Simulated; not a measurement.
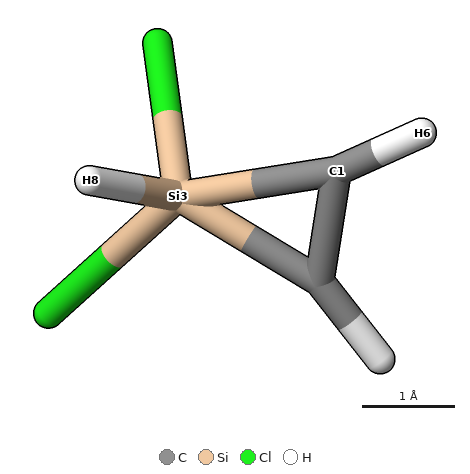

The structure as given in the input (stick view, seen at a tilt; atoms are numbered from 1 in the order of the input).

## Run report: C₂H₃Cl₂Si (charge −1), single-point calculation

- system: C₂H₃Cl₂Si, charge −1
- method: HF/def2-SVP, RHF

The geometry was optimised with wB97X-V/def2-SVP.

### The input
```yaml
crystal:
  periodic: [false, false, false]
  atoms:
    - {symbol: C, position_ang: [0.091161, 1.161548, 0.559193]}
    - {symbol: C, position_ang: [-0.722527, 0.129062, 0.884935]}
    - {symbol: Si, position_ang: [0.173125, -0.318809, -0.626619]}
    - {symbol: Cl, position_ang: [-0.419256, -2.449658, -1.116692]}
    - {symbol: Cl, position_ang: [2.275497, -0.793880, -0.626224]}
    - {symbol: H, position_ang: [0.268878, 2.097916, 1.120726]}
    - {symbol: H, position_ang: [-1.394398, -0.061875, 1.738900]}
    - {symbol: H, position_ang: [-0.180279, 0.178595, -1.990119]}
basis:
  gaussian: {orbitals: def2-SVP}
total_charge: -1
hamiltonian: {xc: hf}
```

Launch command:
```bash
dft run run.yaml --threads 1 --pin off --max-ram 3480MiB --events-out events.jsonl --progress --plain --runs-dir runs
```

### Output
```
Functional definition: HF
  name "HF"
  exchange = exact_x
  correlation = 0
934 factors; integrals over basis functions are off by at most 1.2e-3 eV
mean field evaluation 1: about -34965.2693 eV, gradient 2.3e1 eV
mean field evaluation 2: about -34965.2754 eV, gradient 2.3e1 eV
mean field evaluation 4: about -34967.0390 eV, gradient 2.6e0 eV
mean field evaluation 8: about -34967.0672 eV, gradient 2.6e-4 eV
mean field -34967.06716876 eV, -1285.0160169224 hartree, gradient 2.4e-5 eV, S^2 0.000000; 0 other end points of the search recorded, 0 dependent functions left out
reference -34967.06716876 eV, -1285.0160169224 hartree; 32, 32 occupied and 65, 65 virtual orbitals, 934 factors
Total energy: -34967.06716876 eV, -1285.0160169224 hartree
```

### Key numbers

```json
{"quantity": "outcome", "value": "converged"}
{"quantity": "total energy", "value": "−1285.016017 hartree"}
{"quantity": "basis functions", "value": "97"}
{"quantity": "SCF solution under orbital rotations", "value": "stable"}
{"quantity": "hardware", "value": "1 thread of Intel Xeon @ 2.90GHz (Ice Lake), 32 GiB of memory available, shared host"}
{"quantity": "wall time", "value": "2.1 s"}
{"quantity": "peak memory", "value": "0.18 GiB"}
```
